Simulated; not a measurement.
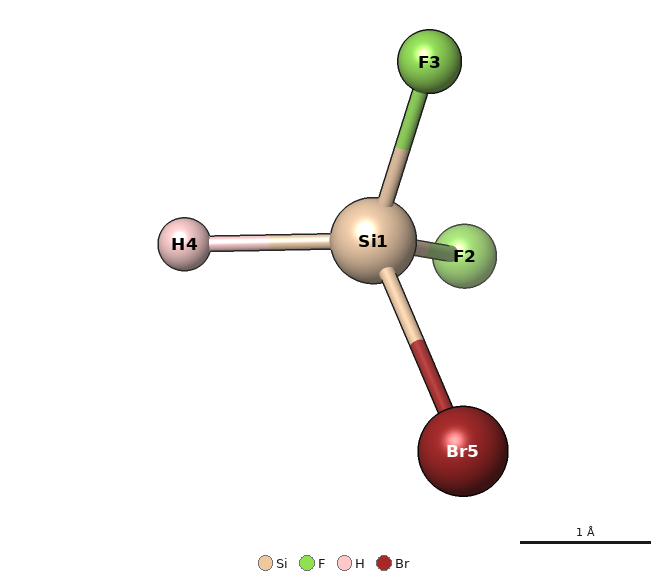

Orthographic view. Atoms fade into the background with distance from the viewer. The geometry was computed by an optimisation with PBE0-D4/def2-TZVP.

Write a Z-matrix (Å, degrees) in the order of the atom numbers, with these reference atoms: 2 to 1; 3 to 1, 2; 4 to 1, 2, 3; 5 to 1, 4, 3.

```
Si 
F    1   1.578
F    1   1.578   2   107.6
H    1   1.466   2   109.7   3   119.2
Br   1   2.183   4   111.6   3   121.0
```

The PBE0-D4/def2-TZVP relaxation behind this (5 atoms in its input) took 9.5 s of wall time on 4 threads of Arm Neoverse V1. The host was shared, so the time is rough. The program was a development build.
